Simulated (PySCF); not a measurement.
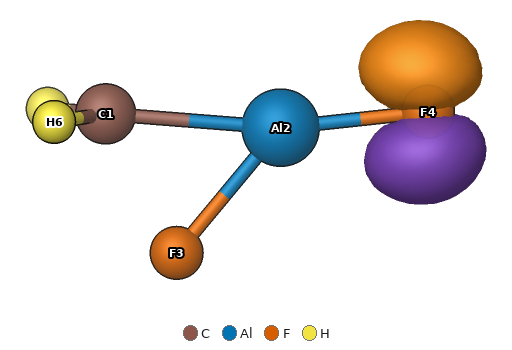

The picture shows: CH2AlF2 (SMILES [CH2+][Al]([F])[F]) (charge +1). The HOMO−1 at ±0.3 Å⁻³ᐟ² (orange and purple are the two phases), seen across its widest extent.

Geometry: B3LYP/6-31G*.

Computed with PySCF, Gaussian-basis quantum chemistry of an isolated molecule with PySCF, energy and nuclear gradient, functional PBE0.

```xyz
6

C     0.0326   -1.7333    0.3131
Al    0.6990   -2.3990    1.9733
F    -0.9916   -2.4685    1.4563
F     1.5285   -2.8687    3.2729
H    -0.0810   -2.3568   -0.5735
H    -0.3824   -0.7314    0.2037
```

> Describe this orbital and give its energy.

By Hirshfeld shares it lies mainly on F4 (about 90 %); largely a lone pair of F4. Its energy is −17.92 eV.

Cost: the PySCF run behind this (6 atoms in its input) took 14 s (wall time) on 2 threads of Arm Neoverse V2. The host was shared, so the time is rough.
